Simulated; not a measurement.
**Be + FLi (LiBeF): an exchange reaction of three atoms**

How does the energy of Be + FLi (the system Be + FLi) change over two coordinates at once? A grid of runs gives the map.

Computed with an electronic-structure code. Level: RKS PBE-D4/def2-TZVPD.

## (1) Reference: Be by itself

input.yaml reads:

```yaml
crystal:
  periodic: [false, false, false]
  atoms:
    - { symbol: Be, position_ang: [0.0, 0.0, 0.0] }
basis:
  gaussian: { orbitals: def2-TZVPD }
hamiltonian:
  xc: pbe
```

On the command line:

```
$ dft run input.yaml --threads 1 --pin off --max-ram 2560MiB --backend cpu --events-out ev --progress --plain --runs-dir out
```

The program printed:

```text
Warning: RAYON_NUM_THREADS=1 ignored (pool sized by the plan → 1); use --threads N
Engine: dft, aarch64-unknown-linux-gnu
Functional definition: PBE
  parameter kappa = 0.804
  parameter beta = 0.06672455060314922
  exchange = pbe_x(kappa = kappa, mu = beta*pi^2/3)
  correlation = pbe_c(beta = beta)
140 factors; their error is unknown
mean field evaluation 1: about -398.0577 eV, gradient 2.8e-1 eV
mean field evaluation 2: about -398.0581 eV, gradient 6.8e-2 eV
mean field evaluation 4: about -398.0548 eV, gradient 2.5e-3 eV
mean field evaluation 8: about -398.0548 eV, gradient 4.9e-6 eV
mean field -398.05479689 eV, -14.6282439744 hartree, gradient 4.9e-6 eV, S^2 0.000000; 0 other end points of the search recorded, 0 dependent functions left out
reference -398.05482895 eV, -14.6282451525 hartree; 2, 2 occupied and 20, 20 virtual orbitals, 140 factors
Total energy: -398.05482895 eV, -14.6282451525 hartree
```

It took 0.13 s on 1 thread of Arm Neoverse V1, shared host; peak memory 0.059 GiB.

## (2) Reference: LiF by itself

input.yaml reads:

```yaml
crystal:
  periodic: [false, false, false]
  atoms:
    - { symbol: F, position_ang: [0.0, 0.0, 0.0] }
    - { symbol: Li, position_ang: [1.88, 0.0, 0.0] }
basis:
  gaussian: { orbitals: def2-TZVPD }
hamiltonian:
  xc: pbe
  dispersion: d4
output:
  forces: true
relax:
  f_tol: 0.003
  max_steps: 120
```

On the command line:

```
$ dft run input.yaml --threads 1 --pin off --max-ram 2560MiB --backend cpu --events-out ev --progress --plain --runs-dir out
```

The program printed (excerpt; [...] marks lines left out):

```text
Warning: RAYON_NUM_THREADS=1 ignored (pool sized by the plan → 1); use --threads N
[...]
[... 1 set-up line as earlier in the session ...]
[...]
362 factors; their error is unknown
[...]
mean field -2920.78981912 eV, -107.3370460703 hartree, gradient 4.9e-5 eV, S^2 0.000000; 0 other end points of the search recorded, 0 dependent functions left out
[...]
reference -2920.78985494 eV, -107.3370473865 hartree; 6, 6 occupied and 51, 51 virtual orbitals, 362 factors
relax step   1: F+E_penalty+E_count = -2920.79656373 eV  Δ(F+E_penalty+E_count) = +0.000e0 eV  max|allowed force component| = 2.143e0 eV/Å  Δτ_max = 0.0000 Å  (24 SCF iters, accepted)
[...]
relax step   5: F+E_penalty+E_count = -2921.20168502 eV  Δ(F+E_penalty+E_count) = -1.171e-3 eV  max|allowed force component| = 1.592e-2 eV/Å  Δτ_max = 0.0059 Å  (22 SCF iters, accepted)
[...]
relax step   6: F+E_penalty+E_count = -2921.20169373 eV  Δ(F+E_penalty+E_count) = -8.709e-6 eV  max|allowed force component| = 1.726e-3 eV/Å  Δτ_max = 0.0006 Å  (16 SCF iters, accepted)
362 factors; their error is unknown
mean field -2921.19491716 eV, -107.3519331488 hartree, gradient 4.1e-5 eV, S^2 0.000000; 1 other end points of the search recorded, 0 dependent functions left out
[...]
reference -2921.19495168 eV, -107.3519344173 hartree; 6, 6 occupied and 51, 51 virtual orbitals, 362 factors
Total energy: -2921.20172825 eV, -107.3521834514 hartree
Atom 0 at     0.149242     0.000000     0.000000 Å, force    -0.001726    -0.000000     0.000000 eV/Å
Atom 1 at     1.730758    -0.000000    -0.000000 Å, force     0.001726     0.000000    -0.000000 eV/Å
Dipole moment:     1.288040    -0.000000    -0.000000 e Å
```

It took 3.5 s on 1 thread of Arm Neoverse V1, shared host; peak memory 0.093 GiB.

Energy and force along the way:

| step | energy from step 1 (eV) | largest force component (eV/Å) |
| --- | --- | --- |
| 1 | 0.0000 | 2.1433 |
| 2 | -0.3041 | 1.3765 |
| 3 | -0.3335 | 1.6910 |
| 4 | -0.4039 | 0.1806 |
| 5 | -0.4051 | 0.0159 |
| 6 | -0.4051 | 0.0017 |

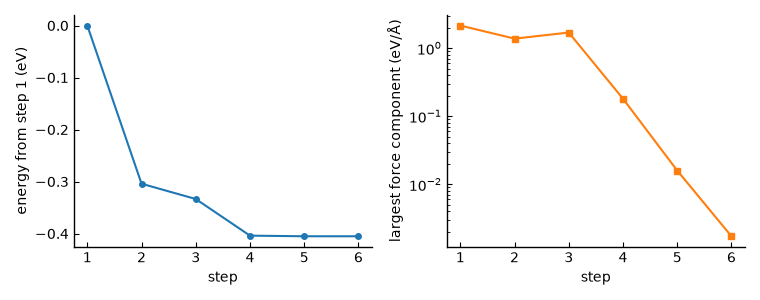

Energy and force, step by step.

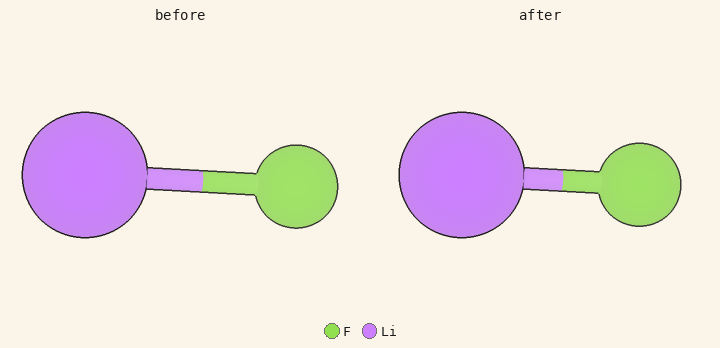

The geometry before (left) and after (right).

The bond:

| bond | before (Å) | after (Å) | change (Å) |
| --- | --- | --- | --- |
| F1–Li2 | 1.880 | 1.582 | -0.298 |

## (3) Plan of the scan

The axes are (1) distance Be1–F2: 17 values from 1.248 to 3.248 Å; (2) distance F2–Li3: 17 values from 1.504 to 3.504 Å.

Nothing else is relaxed (the angle Be1–F2–Li3 is fixed at 90 degrees). Energies count from Be far from the relaxed FLi (each part in its own basis). Points are written as (first, second).

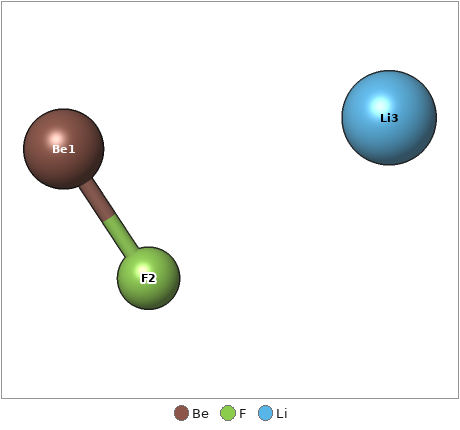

The geometry at (1.807 Å, 3.343 Å).

Below, 3 of the grid's runs; all are launched alike.

## (4) Point (1.807 Å, 3.343 Å)

input.yaml reads:

```yaml
crystal:
  periodic: [false, false, false]
  atoms:
    - { symbol: Be, position_ang: [-1.807, 0.0, 0.0] }
    - { symbol: F, position_ang: [0.0, 0.0, 0.0] }
    - { symbol: Li, position_ang: [0.0, 3.343, 0.0] }
basis:
  gaussian: { orbitals: def2-TZVPD }
hamiltonian:
  xc: pbe
  dispersion: d4
output:
  forces: true
```

On the command line:

```
$ dft run input.yaml --threads 1 --pin off --max-ram 2560MiB --backend cpu --events-out ev --progress --plain --runs-dir out
```

The program printed (excerpt; [...] marks lines left out):

```text
Warning: RAYON_NUM_THREADS=1 ignored (pool sized by the plan → 1); use --threads N
[...]
[... 1 set-up line as earlier in the session ...]
[...]
519 factors; their error is unknown
[...]
mean field -3318.75284455 eV, -121.9619175058 hartree, gradient 7.1e-6 eV, S^2 0.000000; 1 other end points of the search recorded, 0 dependent functions left out
[...]
reference -3318.75288850 eV, -121.9619191208 hartree; 8, 8 occupied and 71, 71 virtual orbitals, 519 factors
Total energy: -3318.83044599 eV, -121.9647693062 hartree
Atom 0 at    -1.807000     0.000000     0.000000 Å, force     3.387079     0.530248    -0.000000 eV/Å
Atom 1 at     0.000000     0.000000     0.000000 Å, force    -3.100463     0.250037     0.000000 eV/Å
Atom 2 at     0.000000     3.343000     0.000000 Å, force    -0.286616    -0.780285    -0.000000 eV/Å
Dipole moment:     0.528457     1.506377     0.000000 e Å
```

Run time: 2 s. Hardware: 1 thread of Arm Neoverse V1, shared host; peak memory 0.1 GiB.

Energy on the map's scale: 10 kcal/mol.

## (5) Grid point (2.929 Å, 2.063 Å)

input.yaml reads:

```yaml
crystal:
  periodic: [false, false, false]
  atoms:
    - { symbol: Be, position_ang: [-2.929, 0.0, 0.0] }
    - { symbol: F, position_ang: [0.0, 0.0, 0.0] }
    - { symbol: Li, position_ang: [0.0, 2.063, 0.0] }
basis:
  gaussian: { orbitals: def2-TZVPD }
hamiltonian:
  xc: pbe
  dispersion: d4
output:
  forces: true
```

On the command line:

```
$ dft run input.yaml --threads 1 --pin off --max-ram 2560MiB --backend cpu --events-out ev --progress --plain --runs-dir out
```

The program printed (excerpt; [...] marks lines left out):

```text
Warning: RAYON_NUM_THREADS=1 ignored (pool sized by the plan → 1); use --threads N
[...]
[... 1 set-up line as earlier in the session ...]
[...]
519 factors; their error is unknown
[...]
mean field -3318.74371449 eV, -121.9615819821 hartree, gradient 1.6e-5 eV, S^2 0.000000; 0 other end points of the search recorded, 0 dependent functions left out
[...]
reference -3318.74377033 eV, -121.9615840342 hartree; 8, 8 occupied and 71, 71 virtual orbitals, 519 factors
Total energy: -3318.79172981 eV, -121.9633465127 hartree
Atom 0 at    -2.929000     0.000000     0.000000 Å, force     0.506760     0.089831     0.000000 eV/Å
Atom 1 at     0.000000     0.000000     0.000000 Å, force    -0.379220     2.076915    -0.000000 eV/Å
Atom 2 at     0.000000     2.063000     0.000000 Å, force    -0.127540    -2.166746     0.000000 eV/Å
Dipole moment:     0.313790     1.480930     0.000000 e Å
```

It took 1.1 s on 1 thread of Arm Neoverse V1, shared host; peak memory 0.1 GiB.

On the map this point reads 11 kcal/mol.

## (6) Point (1.475 Å, 1.834 Å)

input.yaml reads:

```yaml
crystal:
  periodic: [false, false, false]
  atoms:
    - { symbol: Be, position_ang: [-1.475, 0.0, 0.0] }
    - { symbol: F, position_ang: [0.0, 0.0, 0.0] }
    - { symbol: Li, position_ang: [0.0, 1.834, 0.0] }
basis:
  gaussian: { orbitals: def2-TZVPD }
hamiltonian:
  xc: pbe
  dispersion: d4
output:
  forces: true
```

On the command line:

```
$ dft run input.yaml --threads 1 --pin off --max-ram 2560MiB --backend cpu --events-out ev --progress --plain --runs-dir out
```

The program printed (excerpt; [...] marks lines left out):

```text
Warning: RAYON_NUM_THREADS=1 ignored (pool sized by the plan → 1); use --threads N
[...]
[... 1 set-up line as earlier in the session ...]
[...]
519 factors; their error is unknown
[...]
mean field -3320.86603490 eV, -122.0395758186 hartree, gradient 2.3e-5 eV, S^2 0.000000; 0 other end points of the search recorded, 0 dependent functions left out
[...]
reference -3320.86607585 eV, -122.0395773236 hartree; 8, 8 occupied and 71, 71 virtual orbitals, 519 factors
Total energy: -3320.88677827 eV, -122.0403381235 hartree
Atom 0 at    -1.475000     0.000000     0.000000 Å, force     0.089198     0.041909    -0.000000 eV/Å
Atom 1 at     0.000000     0.000000     0.000000 Å, force    -0.055491     0.070350     0.000000 eV/Å
Atom 2 at     0.000000     1.834000     0.000000 Å, force    -0.033707    -0.112260     0.000000 eV/Å
Dipole moment:     0.865505     0.695179    -0.000000 e Å
```

It took 1.2 s on 1 thread of Arm Neoverse V1, shared host; peak memory 0.1 GiB.

On the map this point reads −38 kcal/mol.

## (7) The map

289 points were computed. Energies in kcal/mol, from Be far from the relaxed FLi (each part in its own basis); the table lists every other line.

| distance F2–Li3 (Å) ↓, distance Be1–F2 (Å) → | 1.248 | 1.382 | 1.578 | 1.807 | 2.060 | 2.334 | 2.624 | 2.929 | 3.248 |
| --- | --- | --- | --- | --- | --- | --- | --- | --- | --- |
| 3.504 | −3 | −13 | −5 | 13 | 31 | 47 | 58 | 66 | 71 |
| 3.185 | −7 | −17 | −10 | 7 | 24 | 39 | 50 | 57 | 62 |
| 2.880 | −12 | −22 | −16 | 0 | 17 | 30 | 40 | 47 | 51 |
| 2.590 | −15 | −26 | −21 | −7 | 8 | 20 | 29 | 35 | 39 |
| 2.316 | −18 | −30 | −27 | −14 | 0 | 10 | 18 | 23 | 26 |
| 2.063 | −21 | −34 | −32 | −21 | −10 | 0 | 6 | 11 | 14 |
| 1.834 | −21 | −36 | −36 | −27 | −17 | −9 | −4 | 0 | 2 |
| 1.638 | −16 | −32 | −34 | −27 | −20 | −13 | −9 | −6 | −4 |
| 1.504 | −7 | −24 | −28 | −22 | −16 | −11 | −7 | −4 | −3 |

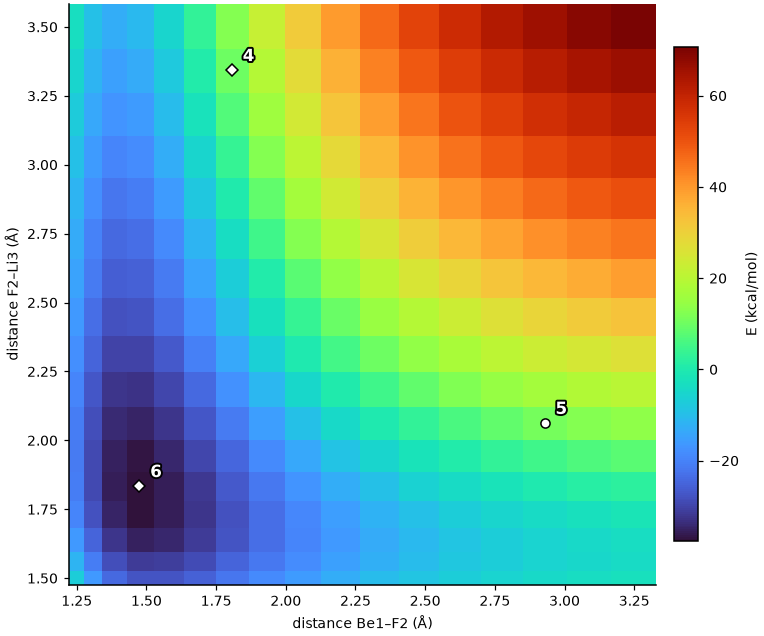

The map; numbers mark the steps of this session that print a point's run. Drawn: one coloured cell a grid point.

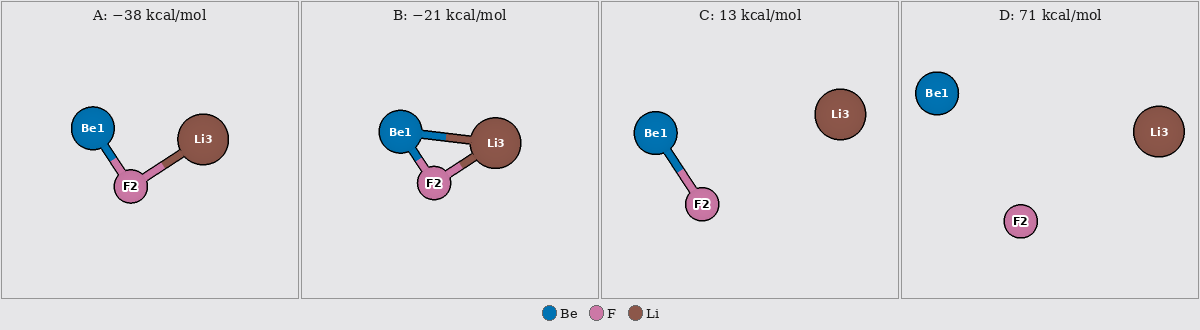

Structures on the grid, at one scale: A at (1.475 Å, 1.834 Å); B at (1.302 Å, 1.558 Å); C at (1.807 Å, 3.504 Å); D at (3.248 Å, 3.504 Å).

On the same grid, dipole moment (D):

```tsv
distance F2–Li3 (Å) ↓, distance Be1–F2 (Å) →	1.248	1.382	1.578	1.807	2.060	2.334	2.624	2.929	3.248
3.504	5.7	6.2	6.9	7.8	8.9	10.1	11.3	12.2	12.6
3.185	5.6	6.0	6.7	7.5	8.6	9.7	10.8	11.5	11.8
2.880	5.6	5.9	6.5	7.3	8.2	9.2	10.0	10.5	10.8
2.590	5.5	5.8	6.3	6.9	7.7	8.5	9.1	9.4	9.6
2.316	5.5	5.7	6.1	6.5	7.1	7.7	8.1	8.3	8.5
2.063	5.4	5.5	5.7	6.1	6.4	6.8	7.1	7.3	7.4
1.834	5.3	5.3	5.4	5.5	5.7	6.0	6.2	6.3	6.5
1.638	5.1	5.0	5.0	5.0	5.1	5.3	5.4	5.5	5.7
1.504	4.9	4.8	4.7	4.7	4.7	4.8	4.9	5.0	5.1
```

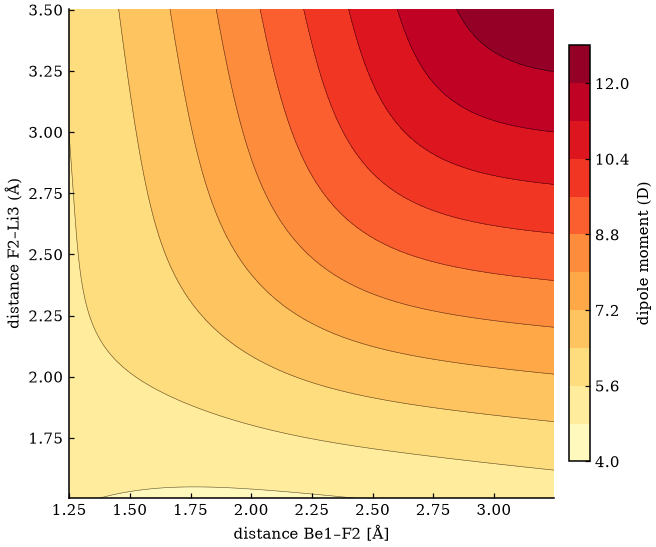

The dipole moment over the grid. The picture shows filled contours.

## (8) Results

```
               quantity                                                                             value
           lowest point                                                  (1.475 Å, 1.834 Å), −38 kcal/mol
 highest computed point                                 (3.248 Å, 3.504 Å), 108 kcal/mol above the lowest
      dipole moment (D)  4.7 at (1.807 Å, 1.504 Å) to 12.6 at (3.248 Å, 3.504 Å); 5.3 at the lowest point
time for the whole task                                                  7.5 min on 1 thread, shared host
```

**Reading.** The lowest computed point is at (1.475 Å, 1.834 Å), −38 kcal/mol from Be far from the relaxed FLi (each part in its own basis). It is the only kind of minimum in the scanned range. The highest computed point, (3.248 Å, 3.504 Å), lies 108 kcal/mol above the lowest. Round the minimum the valley is somewhat tilted: raising distance Be1–F2 shifts the best value of distance F2–Li3 downwards (coupling k₁₂/√(k₁₁k₂₂) about 0.2). The reference is spin-restricted, so regions with a bond pulled apart lie too high.
